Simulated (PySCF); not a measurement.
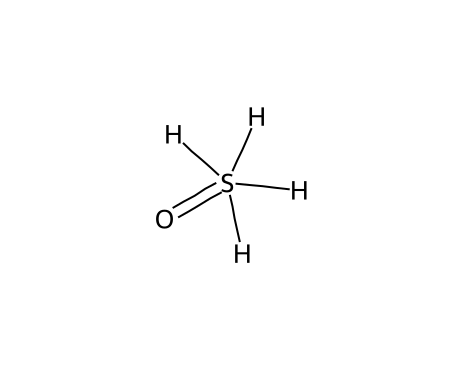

Skeletal drawing of a molecule.

Write the SMILES.

O=[SH4]

Give the formula, hydrogens included.

H4OS.

An optimisation with PBE0/def2-TZVP gave a structure of which point group?

C2v.

The parts below concern this one geometry. Atoms keep their numbers from picture to picture. The computed structure is the end point of a PBE0/def2-TZVP optimisation.

Shape

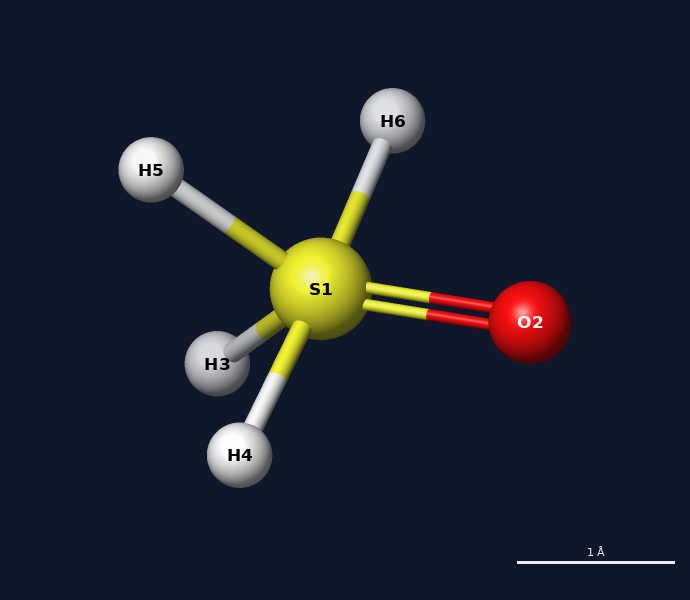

Numbered structure.

What are the angles O2–S1–H3, O2–S1–H4, H3–S1–H5, H4–S1–H6, H3–S1–H4?

```json
{"angle": "O2–S1–H3", "degrees": "134.1"}
{"angle": "O2–S1–H4", "degrees": "91.4"}
{"angle": "H3–S1–H5", "degrees": "91.8"}
{"angle": "H4–S1–H6", "degrees": "177.2"}
{"angle": "H3–S1–H4", "degrees": "89.0"}
```

Electronic properties

Level of theory: RKS-based PBE0, S def2-TZVP, O def2-TZVP, H def2-TZVP; non-relativistic; density fitting (PySCF 2.14.0).

Predict the main results.

- dipole moment: 3.65 D
- HOMO energy (Kohn–Sham orbital): −7.83 eV
- LUMO energy (Kohn–Sham orbital): −0.64 eV
- HOMO–LUMO gap: 7.19 eV
- mean static polarisability: 29.2 bohr³
- ideal-gas entropy at 298 K (rigid rotor, harmonic): 240.8 J/(mol K)
- harmonic zero-point energy: 110.9 kJ/mol

Vibrations

Harmonic vibrations computed with RKS-based PBE0, S def2-TZVP, O def2-TZVP, H def2-TZVP; non-relativistic; density fitting (PySCF 2.14.0) at a stationary point of the same level.

How many vibrational modes are there, and where do they lie?

12 modes: 483, 1002, 1077, 1196, 1204, 1366, 1441, 1498, 2203, 2245, 2397, 2428 cm⁻¹.

Thermal motion

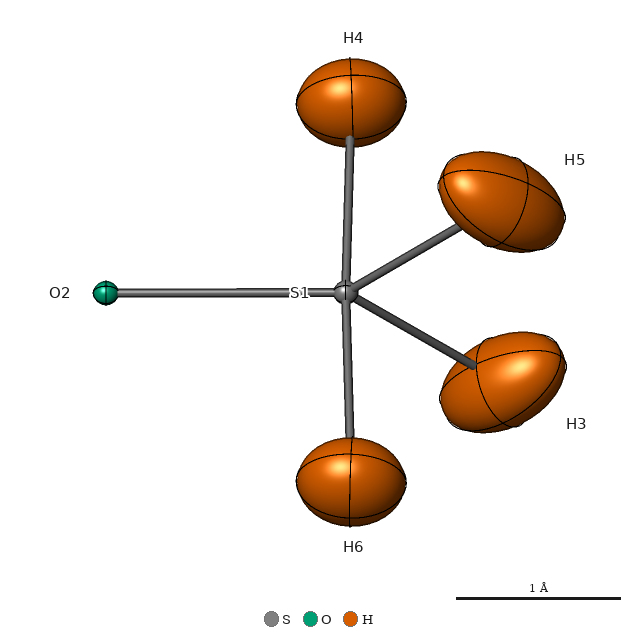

Displacement ellipsoids at the 50 % level, enlarged 2 times, from the internal vibrations of the free molecule (harmonic, no overall translation or rotation; no half-axis is drawn under 0.075 Å). Vibrations computed with RKS-based PBE0, S def2-TZVP, O def2-TZVP, H def2-TZVP; non-relativistic; density fitting (PySCF 2.14.0). Temperature: 100 K.

Which atom has the largest mean-square displacement?

H3, H5, with U_eq = 0.0125 Å².

Does H5 move more along its bond or across it?

Across it: the root-mean-square amplitude is 0.084 Å along the bond and up to 0.146 Å across, since bending and torsion are softer than stretching.

List U_eq and the three principal root-mean-square amplitudes for each kind of atom.

```csv
atom,U_eq (Å²),rms amplitudes (Å)
S1,0.00012,"0.009, 0.011, 0.013"
O2,0.00031,"0.011, 0.013, 0.025"
"H3, H5",0.0125,"0.083, 0.096, 0.146"
"H4, H6",0.0095,"0.085, 0.098, 0.108"
```

Charges

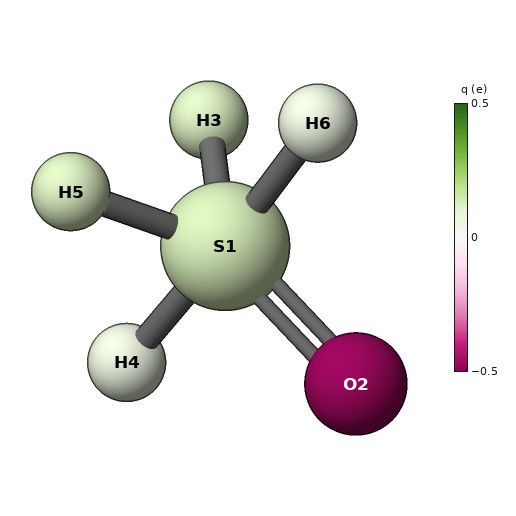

Atoms are coloured by their Mulliken charges. Level of theory: RKS-based PBE0, S def2-TZVP, O def2-TZVP, H def2-TZVP; non-relativistic; density fitting (PySCF 2.14.0).

List the Mulliken charges.

```csv
atom,value (e)
S1,0.13
O2,−0.47
H3,0.11
H4,0.06
H5,0.11
H6,0.06
```

Mulliken values depend strongly on the basis set and can even reverse the polarity of a bond.

The PySCF run behind this (6 atoms in its input) needed 33 s of wall time on 2 threads of Arm Neoverse V2. The host was shared with other jobs, which can slow a run.
